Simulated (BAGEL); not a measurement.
**CH4FGaO (SMILES FC[O][GaH2]) at HF/def2-SVP (density fitting with qzvpp-jkfit)**

What is the energy change on altering one bond length of CH4FGaO at HF/def2-SVP (density fitting with qzvpp-jkfit)? 

The results are computed with BAGEL 1.2.2.

12 further runs of the same task are left out: 11 that didn't finish, 1 set aside as unsound or not needed.

## (1) The molecule

CH4FGaO: 8 atoms, total charge 0, spin state singlet. As SMILES, `FC[O][GaH2]`. Geometry: a GFN2-xTB relaxation, a rough one for these elements and not checked as a minimum. This is one conformer, not always the lowest.

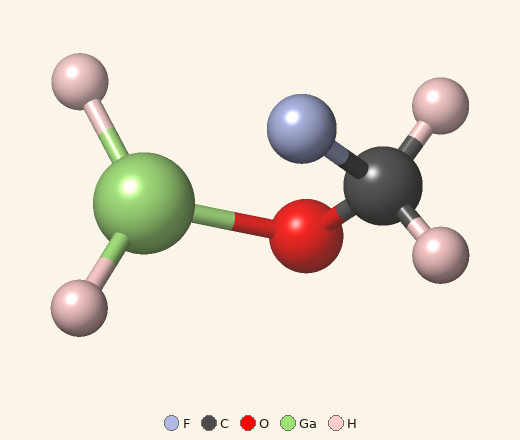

Viewed from a chosen angle; fluorine light blue, carbon dark grey, oxygen red, gallium green, hydrogen pink.

## (2) The energy at HF/def2-SVP (density fitting with qzvpp-jkfit)

input.json reads:

```json
{ "bagel": [

{
  "title": "molecule",
  "basis": "svp",
  "df_basis": "qzvpp-jkfit",
  "angstrom": "true",
  "geometry": [
    { "atom": "F", "xyz": [       0.181860,       1.131370,      -0.596210 ] },
    { "atom": "C", "xyz": [      -1.063910,       0.408130,      -0.267680 ] },
    { "atom": "O", "xyz": [      -0.713550,      -0.717690,       0.348940 ] },
    { "atom": "Ga", "xyz": [       1.125270,      -0.689270,       0.419870 ] },
    { "atom": "H", "xyz": [      -1.619370,       1.118890,       0.357150 ] },
    { "atom": "H", "xyz": [      -1.547110,       0.265590,      -1.242110 ] },
    { "atom": "H", "xyz": [       1.760790,      -0.108770,       1.700100 ] },
    { "atom": "H", "xyz": [       1.876030,      -1.408260,      -0.720050 ] }
  ]
},

{
  "title": "hf"
},

{
  "title": "print",
  "file": "orbitals.molden",
  "orbitals": "true"
}

]}
```

On the command line:

```bash
$ BAGEL_NUM_THREADS=1 BAGEL input.json > input.out
```

What it wrote:

```text
* using 1 threads per process

  ===============================================================
  ===============================================================

  *** Geometry ***

  { "atom" : "F", "xyz" : [      0.343666,      2.137979,     -1.126674 ] },
  { "atom" : "C", "xyz" : [     -2.010499,      0.771254,     -0.505842 ] },
  { "atom" : "O", "xyz" : [     -1.348414,     -1.356238,      0.659401 ] },
  { "atom" : "Ga", "xyz" : [      2.126452,     -1.302532,      0.793439 ] },
  { "atom" : "H", "xyz" : [     -3.060166,      2.114396,      0.674916 ] },
  { "atom" : "H", "xyz" : [     -2.923614,      0.501892,     -2.347248 ] },
  { "atom" : "H", "xyz" : [      3.327411,     -0.205546,      3.212723 ] },
  { "atom" : "H", "xyz" : [      3.545183,     -2.661226,     -1.360697 ] },

  Number of auxiliary basis functions:      567

  Since a DF basis is specified, we compute 2- and 3-index integrals:
    o Being stored without compression. Storage requirement is 0.040 GB

  Number of basis functions:       94
  Number of electrons      :       58

    * METHOD: MOLECULE                             0.30

  *** RHF ***

  === Nuclear Repulsion ===
   284.5153128620

      * DIIS with orbital gradients will be used.

  === RHF iteration (svp) ===
      0      -2137.14331310          0.01613844           0.10
      1      -2137.26745404          0.01083608           0.09
      2      -2137.33349070          0.00109682           0.10
      3      -2137.33469899          0.00030574           0.10
      4      -2137.33476797          0.00009732           0.09
      5      -2137.33477740          0.00002663           0.10
      6      -2137.33477840          0.00001175           0.09
      7      -2137.33477857          0.00000231           0.09
      8      -2137.33477858          0.00000103           0.09
      9      -2137.33477858          0.00000038           0.09
     10      -2137.33477858          0.00000012           0.10
     11      -2137.33477858          0.00000006           0.10
     12      -2137.33477858          0.00000001           0.09
     13      -2137.33477858          0.00000001           0.10
    * SCF iteration converged.

    * Permanent dipole moment:
           (    0.245016,    -0.067689,     0.048499) a.u.

    * METHOD: HF                                   1.58

    * METHOD: PRINT                                0.02

  ===============================================================
```

It took 2 s on 1 thread of Arm Neoverse V2, shared host; peak memory 0.16 GiB.

## (3) The distorted shape

input.json reads:

```json
{ "bagel" : [

{
  "title" : "molecule",
  "basis" : "svp",
  "df_basis" : "qzvpp-jkfit",
  "angstrom" : true,
  "geometry" : [
    { "atom" : "F", "xyz" : [       0.086524,       1.044287,      -0.788262 ] },
    { "atom" : "C", "xyz" : [      -1.159246,       0.321047,      -0.459732 ] },
    { "atom" : "O", "xyz" : [      -0.808886,      -0.804773,       0.156888 ] },
    { "atom" : "Ga", "xyz" : [       1.029934,      -0.776353,       0.227818 ] },
    { "atom" : "H", "xyz" : [      -1.714706,       1.031807,       0.165098 ] },
    { "atom" : "H", "xyz" : [      -1.642446,       0.178507,      -1.434162 ] },
    { "atom" : "H", "xyz" : [       1.760790,      -0.108770,       1.700100 ] },
    { "atom" : "H", "xyz" : [       1.780694,      -1.495343,      -0.912102 ] }
  ]
},

{
  "title" : "hf",
  "charge" : 0
},

{
  "title" : "print",
  "file" : "orbitals.molden",
  "orbitals" : true
}

]}
```

On the command line:

```bash
$ BAGEL_NUM_THREADS=1 BAGEL input.json > input.out
```

What it wrote:

```text
* using 1 threads per process

  ===============================================================
  ===============================================================

  *** Geometry ***

  { "atom" : "F", "xyz" : [      0.163507,      1.973416,     -1.489599 ] },
  { "atom" : "C", "xyz" : [     -2.190657,      0.606691,     -0.868768 ] },
  { "atom" : "O", "xyz" : [     -1.528573,     -1.520801,      0.296475 ] },
  { "atom" : "Ga", "xyz" : [      1.946293,     -1.467095,      0.430514 ] },
  { "atom" : "H", "xyz" : [     -3.240325,      1.949833,      0.311990 ] },
  { "atom" : "H", "xyz" : [     -3.103773,      0.337329,     -2.710173 ] },
  { "atom" : "H", "xyz" : [      3.327411,     -0.205546,      3.212723 ] },
  { "atom" : "H", "xyz" : [      3.365024,     -2.825789,     -1.723623 ] },

  Number of auxiliary basis functions:      567

  Since a DF basis is specified, we compute 2- and 3-index integrals:
    o Being stored without compression. Storage requirement is 0.040 GB

  Number of basis functions:       94
  Number of electrons      :       58

    * METHOD: MOLECULE                             0.30

  *** RHF ***

  === Nuclear Repulsion ===
   282.8900706266

      * DIIS with orbital gradients will be used.

  === RHF iteration (svp) ===
      0      -2137.13316790          0.01610672           0.10
      1      -2137.25730445          0.01084780           0.09
      2      -2137.32370519          0.00110329           0.09
      3      -2137.32497435          0.00031149           0.10
      4      -2137.32504760          0.00010016           0.10
      5      -2137.32505769          0.00002662           0.09
      6      -2137.32505871          0.00001162           0.10
      7      -2137.32505888          0.00000240           0.10
      8      -2137.32505889          0.00000106           0.09
      9      -2137.32505889          0.00000040           0.09
     10      -2137.32505889          0.00000013           0.10
     11      -2137.32505889          0.00000006           0.10
     12      -2137.32505889          0.00000002           0.09
     13      -2137.32505889          0.00000001           0.10
    * SCF iteration converged.

    * Permanent dipole moment:
           (    0.331640,    -0.004777,     0.227102) a.u.

    * METHOD: HF                                   1.58

    * METHOD: PRINT                                0.02

  ===============================================================
```

Run time: 2 s. Hardware: 1 thread of Arm Neoverse V2, shared host; peak memory 0.16 GiB.

## (4) What came out

Level: HF/def2-SVP (density fitting with qzvpp-jkfit).

| quantity | value |
| --- | --- |
| first shape: total energy | -2137.33478 Eh |
| first shape: dipole moment | 0.66 D |
| first shape: HOMO energy | -11.36 eV |
| first shape: LUMO energy | 2.13 eV |
| first shape: HOMO–LUMO gap | 13.48 eV |
| distorted shape: total energy | -2137.32506 Eh |
| distorted shape: dipole moment | 1.02 D |
| distorted shape: HOMO energy | -11.07 eV |
| distorted shape: LUMO energy | 2.05 eV |
| distorted shape: HOMO–LUMO gap | 13.12 eV |
| energy change with the Ga4–H7 bond stretched from 1.543 to 1.774 Å | 0.264 eV |

What this shows: With the Ga4–H7 bond stretched from 1.543 to 1.774 Å the energy rises by 0.26 eV (25.5 kJ/mol). The first shape isn't relaxed at this level, so the change isn't measured from a minimum.
